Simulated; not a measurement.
Single-point calculation, with input and output: CH$_{7}$NSn (charge +1)

- system: CH$_{7}$NSn, charge +1, multiplicity 2
- method: B3LYP/def2-SVP, UKS, core potentials def2-SVP

The geometry was optimised with r2SCAN/def2-SVP.

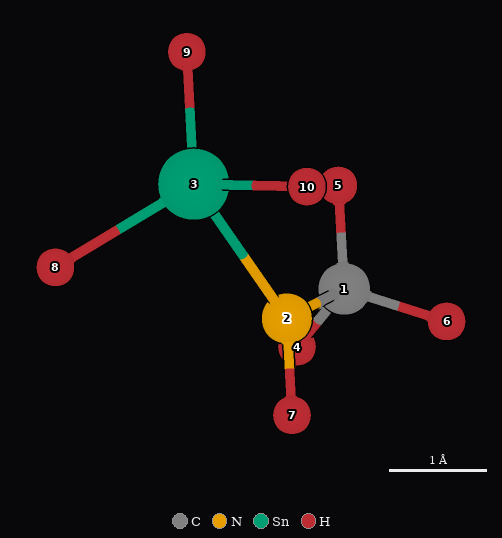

Fig. 1: The structure (ball-and-stick view, seen at a tilt; atoms are numbered from 1 in the order of the input). Sticks mark near contacts. Bond lengths as drawn: C–H 1.10 to 1.11 Å, C–N 1.42 Å, H–N 1.03 Å, H–Sn 1.69 to 1.70 Å and N–Sn 2.21 Å.

The input:
```yaml
crystal:
  periodic: [false, false, false]
  atoms:
    - {symbol: C, position_ang: [-0.994468, 0.729062, -0.872565]}
    - {symbol: N, position_ang: [0.081309, -0.169391, -0.626648]}
    - {symbol: Sn, position_ang: [1.013846, -0.680065, 1.309813]}
    - {symbol: H, position_ang: [-1.818891, 0.194078, -1.389599]}
    - {symbol: H, position_ang: [-1.366466, 1.192277, 0.049585]}
    - {symbol: H, position_ang: [-0.674229, 1.510828, -1.592903]}
    - {symbol: H, position_ang: [0.442120, -0.608116, -1.485200]}
    - {symbol: H, position_ang: [1.011677, -2.369167, 1.178011]}
    - {symbol: H, position_ang: [-0.118274, 0.052164, 2.332702]}
    - {symbol: H, position_ang: [2.506676, 0.097231, 1.099703]}
basis:
  gaussian: {orbitals: def2-SVP}
total_charge: 1
magnetization: {spin_polarized: true, initial_magnetization: 1}
hamiltonian: {xc: {name: B3LYP}}
```

Machine: 1 thread of Arm Neoverse V1, 24 GiB of memory available, shared host.

Launched with:
```bash
dft run in.yaml --threads 1 --pin off --max-ram 3480MiB --events-out events.jsonl --progress --plain --runs-dir runs
```

The program's output:
```
Functional definition: B3LYP
  name "B3LYP"
  parameter a0 = 0.2
  parameter ax = 0.72
  parameter ac = 0.81
  exchange = (1 - a0 - ax)*slater_x + ax*b88_x + a0*exact_x
  correlation = (1 - ac)*vwn_rpa_c + ac*lyp_c
994 factors; integrals over basis functions are off by at most 1.1e-3 eV
mean field evaluation 1: about -8439.8098 eV, gradient 6.3e1 eV
mean field evaluation 2: about -8260.7567 eV, gradient 1.4e2 eV
mean field evaluation 4: about -8462.1060 eV, gradient 1.7e1 eV
mean field evaluation 8: about -8463.7554 eV, gradient 1.0e0 eV
mean field evaluation 16: about -8463.8839 eV, gradient 1.8e-3 eV
mean field -8463.88393795 eV, -311.0419976931 hartree, gradient 4.8e-5 eV, S^2 0.754903; 0 other end points of the search recorded, 0 dependent functions left out
reference -8463.88420885 eV, -311.0420076486 hartree; 21, 20 occupied and 68, 69 virtual orbitals, 994 factors
Total energy: -8463.88420885 eV, -311.0420076486 hartree
```

Key numbers:

```json
{"quantity": "outcome", "value": "converged"}
{"quantity": "total energy", "value": "−311.042008 hartree"}
{"quantity": "basis functions", "value": "89"}
{"quantity": "⟨S²⟩", "value": "0.755"}
{"quantity": "SCF solution under orbital rotations", "value": "stable"}
{"quantity": "wall time", "value": "5.4 s"}
{"quantity": "peak memory", "value": "0.22 GiB"}
```
